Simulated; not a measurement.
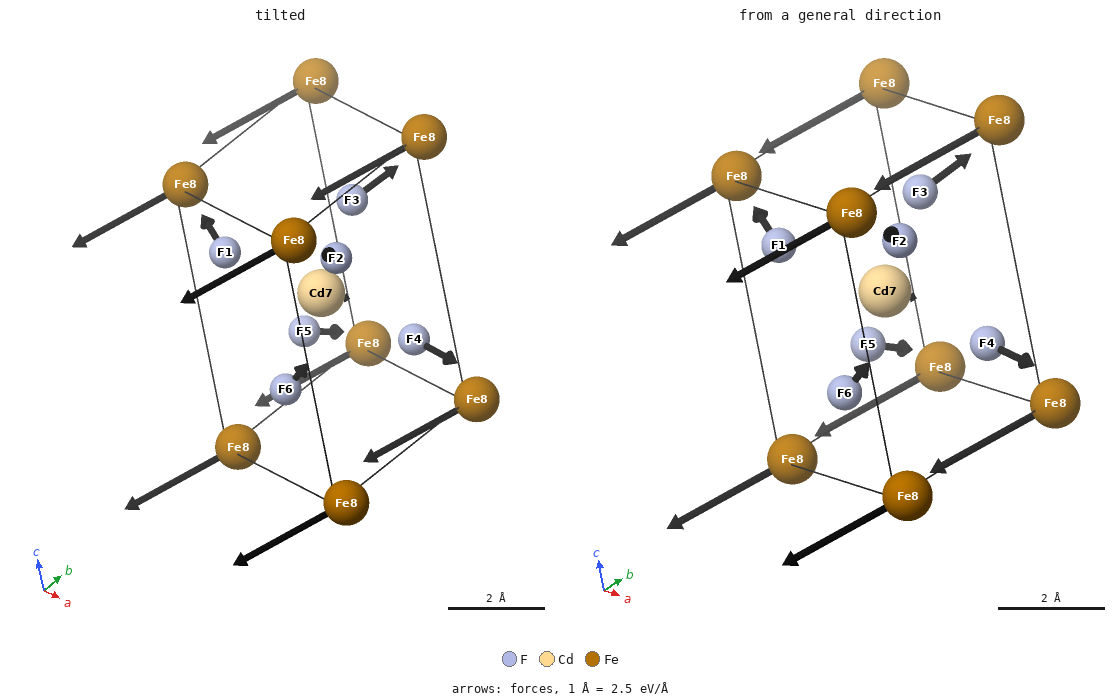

An orthographic spheres-only view of the structure, slightly off an axis and from a general direction. The frame is the simulation cell; atoms at its boundary are shown with their periodic copies. The arrows are the computed forces on the atoms.

System: CdFeF6. Run with DFT, PAW plane waves, r2SCAN and these settings: an energy cutoff of 500 eV, the zone sampled with 4×4×4 points, Fermi-Dirac smearing of 0.1 eV, no spin polarisation (a spin-restricted run, not always the ground state).

Is the structure at rest?

Answer. No. The atoms still feel forces of up to about 5.7 eV/Å, far above a usual threshold of 0.01 to 0.03 eV/Å.

Where does the largest force act?

Answer. Fe8, about 5.7 eV/Å.

The picture shows a generated cell, made by substituting some atoms of a known structure, with the atoms shaken; the geometry isn't optimised. It went into a calculation with the program.

Timing: the run behind this (8 atoms in its input) took 61 s of wall time on 2 threads (processor not recorded). The program was a development build.
